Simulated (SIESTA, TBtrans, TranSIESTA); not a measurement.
**Transport through 5 layers of CaO(001) between Pb(100) leads**

Aim: the current through 5 layers of CaO(001) between Pb(100) leads as the bias grows, with the potential solved under bias. The current runs along the third cell vector; the first and last atoms are layers of the leads.

Method: PBE, numerical atomic orbitals (DZP), PseudoDojo norm-conserving files converted to PSML; Green functions with half-infinite leads, in the first sound run; inputs show where later runs differ, in SIESTA 5.4.2, TranSIESTA 5.4.2 and TBtrans 5.4.2.

## (1) The starting structure

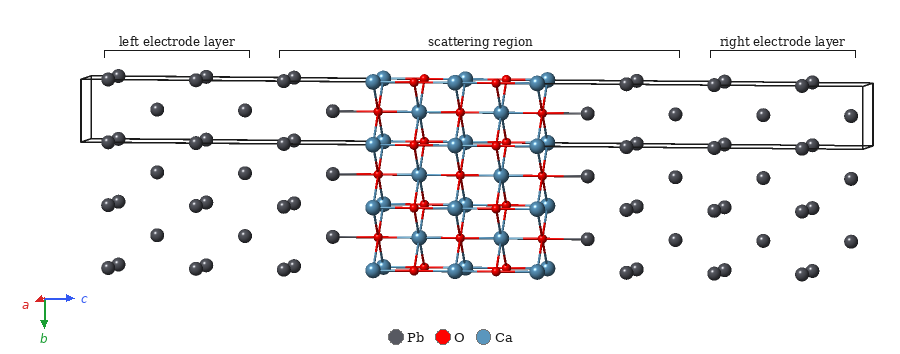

The starting structure, seen from the side, with the c axis across the page (lead dark grey, oxygen red, calcium blue). 1×3×1 cells are drawn. Some periodic images of atoms are drawn too.

The cell holds 23 atoms: 13 Pb, 5 O and 5 Ca. Cell: a = 3.557 Å, b = 3.557 Å, c = 44.780 Å, α = 90.0°, β = 90.0°, γ = 90.0°. Regions: left electrode layer, 4 atoms (4 Pb); scattering region, 15 atoms (5 Pb, 5 O and 5 Ca); right electrode layer, 4 atoms (4 Pb). The structure's axis is c.

Structure file:

```xyz
23
Lattice="3.5567 0.0000 0.0000 0.0000 3.5567 0.0000 0.0000 0.0000 44.7800" Properties=species:S:1:pos:R:3 pbc="T T T"
Pb    0.0000    0.0000    1.2575
Pb    1.7784    1.7784    3.7725
Pb    0.0000    0.0000    6.2875
Pb    1.7784    1.7784    8.8025
Pb    0.0000    0.0000   11.3175
Pb    1.7784    1.7784   13.8325
O     1.7784    1.7784   16.4325
Ca    0.0000    0.0000   16.4325
O     0.0000    0.0000   18.7825
Ca    1.7784    1.7784   18.7825
O     1.7784    1.7784   21.1325
Ca    0.0000    0.0000   21.1325
O     0.0000    0.0000   23.4825
Ca    1.7784    1.7784   23.4825
O     1.7784    1.7784   25.8325
Ca    0.0000    0.0000   25.8325
Pb    1.7784    1.7784   28.4325
Pb    0.0000    0.0000   30.9475
Pb    1.7784    1.7784   33.4625
Pb    0.0000    0.0000   35.9775
Pb    1.7784    1.7784   38.4925
Pb    0.0000    0.0000   41.0075
Pb    1.7784    1.7784   43.5225
```

## (2) The electrode

First the electrode alone: a periodic run of one principal layer, saved for the self-energies. Its Fermi level is the reference for all that follows.

Input file ELEC.fdf:

```
SystemLabel ELEC
NumberOfAtoms 4
NumberOfSpecies 3
%block ChemicalSpeciesLabel
  1 82 Pb
  2 8 O
  3 20 Ca
%endblock ChemicalSpeciesLabel
LatticeConstant 1.0 Ang
%block LatticeVectors
  3.556747 0.000000 0.000000
  0.000000 3.556747 0.000000
  0.000000 0.000000 10.060000
%endblock LatticeVectors
AtomicCoordinatesFormat Ang
%block AtomicCoordinatesAndAtomicSpecies
  0.000000 0.000000 1.257500 1
  1.778374 1.778374 3.772500 1
  0.000000 0.000000 6.287500 1
  1.778374 1.778374 8.802500 1
%endblock AtomicCoordinatesAndAtomicSpecies
XC.Functional GGA
XC.Authors PBE
PAO.BasisSize DZP
PAO.EnergyShift 0.01 Ry
PAO.SplitNorm 0.15
Mesh.Cutoff 300 Ry
ElectronicTemperature 300 K
Spin non-polarized
MaxSCFIterations 200
SCF.MustConverge true
SCF.DM.Tolerance 0.0001
SCF.H.Tolerance 0.001 eV
SCF.Mixer.Method Pulay
SCF.Mixer.Weight 0.05
SCF.Mixer.History 10
WriteMullikenPop 1
%block kgrid.MonkhorstPack
  8 0 0 0.0
  0 8 0 0.0
  0 0 10 0.0
%endblock kgrid.MonkhorstPack
Diag.ParallelOverK true
TS.HS.Save true
TS.DE.Save true
```

The run is started by

```console
$ OMP_NUM_THREADS=1 mpirun -n 4 siesta ELEC.fdf > main.lead.out
```

The log of the run:

```text
[set-up: chosen lines alone; mixer, timer, moment and ruler lines and repeats of a warning are left out throughout]
                           *  WELCOME TO SIESTA  *
reinit: Reading from file ELEC.fdf
reinit: System Label: ELEC
Semicore shell(s) with 10 electrons included in the valence for Pb
Semicore shell(s) with  8 electrons included in the valence for Ca
%block PAO.Basis                 # Define Basis set
# WARNING: This information might be incomplete!
Pb                    4                    # Species label, number of l-shells
 n=6   0   2                         # n, l, Nzeta
   5.458      3.944
   1.000      1.000
 n=6   1   2                         # n, l, Nzeta
   7.641      5.652
   1.000      1.000
 n=5   2   1                         # n, l, Nzeta
   3.677
   1.000
 n=6   2   1                         # n, l, Nzeta
   7.641
   1.000
O                     2                    # Species label, number of l-shells
 n=2   0   2                         # n, l, Nzeta
   3.532      2.299
   1.000      1.000
 n=2   1   2 P   1                   # n, l, Nzeta, Polarization, NzetaPol
   4.300      2.782
   1.000      1.000
Ca                    4                    # Species label, number of l-shells
 n=3   0   1                         # n, l, Nzeta
   3.189
   1.000
 n=4   0   2                         # n, l, Nzeta
   8.412      6.393
   1.000      1.000
 n=3   1   1                         # n, l, Nzeta
   3.626
   1.000
 n=4   1   1                         # n, l, Nzeta
   8.412
   1.000
%endblock PAO.Basis
siesta: System type = bulk
initatomlists: Number of atoms, orbitals, and projectors:      4    72    72
redata: Spin configuration                          = none
redata: Mesh Cutoff                                 =   300.0000 Ry
redata: Max. number of SCF Iter                     =      200
Total number of electrons:    56.000000
siesta: k-grid: Number of k-points = 360
Attempting to read DM from file... Failed...
InitMesh: MESH = 40 x 40 x 108 = 172800
InitMesh: Mesh cutoff (required, used) =   300.000   318.532 Ry
[...]
iscf     Eharris(eV)        E_KS(eV)     FreeEng(eV)     dDmax    Ef(eV) dHmax(eV)
   scf:    1    -7660.692937    -7656.944729    -7656.948801  0.574981 -2.969686  2.759214
   scf:    2    -7657.121519    -7657.033623    -7657.037708  0.013343 -2.988014  2.562302
   scf:    3    -7657.958338    -7657.568698    -7657.572472  0.144476 -3.221238  0.053302
   scf:    4    -7657.563516    -7657.566594    -7657.570358  0.010205 -3.243368  0.166810
   scf:    5    -7657.570561    -7657.568864    -7657.572638  0.008145 -3.232526  0.006150
   scf:    6    -7657.568868    -7657.568866    -7657.572641  0.000315 -3.232075  0.000240
   scf:    7    -7657.568867    -7657.568866    -7657.572641  0.000013 -3.232136  0.000030
SCF Convergence by DM+H criterion
max |DM_out - DM_in|         :     0.0000133525
max |H_out - H_in|      (eV) :     0.0000295039
SCF cycle converged after 7 iterations
[...]
siesta: E_KS(eV) =            -7657.5689
[...]
Max    0.000000    constrained
[...]
siesta: Final energy (eV):
siesta:  Band Struct. =    -949.019985
siesta:       Kinetic =    3733.986222
siesta:       Hartree =    1406.413616
siesta:         Edftu =       0.000000
siesta:       Eso     =       0.000000
siesta:    Ext. field =       0.000000
siesta:         Exch. =   -2032.888220
siesta:         Corr. =    -139.002100
siesta:     Bulk bias =       0.000000
siesta:   Exch.-corr. =   -2171.890320
siesta:  Ion-electron =   -6263.446690
siesta:       Ion-ion =   -4362.631695
siesta:       Ekinion =       0.000000
siesta: D3 dispersion =       0.000000
siesta:         Total =   -7657.568866
siesta:         Fermi =      -3.232136
[...]
WARNING: BASIS_ENTHALPY and BASIS_HARRIS_ENTHALPY files are deprecated. They will be removed in future releases.
[...]
Mulliken Atomic Populations:
Atom #   charge [q] valence [e]  Species
     1     0.000000   14.000000  Pb
     2    -0.000000   14.000000  Pb
     3     0.000000   14.000000  Pb
     4    -0.000000   14.000000  Pb
--------------------
 Total     0.000000
[...]
Job completed
Job completed
```

It took 7.8 s on 4 MPI ranks of Arm Neoverse V2, shared host; peak memory 0.78 GiB.

This step gave:

- free energy: -7657.5726 eV
- Fermi energy: -3.232 eV
- orbitals: 72
- largest coupling past the next principal layer: 0 eV

SIESTA lists orbital radii in bohr. The longest on the lead's atoms, 7.64 bohr, is 4.04 Å, so two such orbitals overlap up to 8.09 Å; the nearest atoms of layers two apart are 12.82 Å apart. The projectors of the pseudopotentials let the Hamiltonian reach a little farther than the overlap.

A principal layer may touch only the next one. The stored Hamiltonian has no element past the next layer.

(Continued in part 2 of 5.)

[Logs are printed without paths, hosts, clocks, repeated set-up lines and the standing remarks that a program may print on its own settings, such as how far it seeks lower states.]

[Hosts, paths, dates, database ids (printed as entryN), source tags and the programs' standing remarks are cut or masked in the printed files.]

[The hand estimate by Mott's formula is printed only where it lies within 25 % of the full integral.]
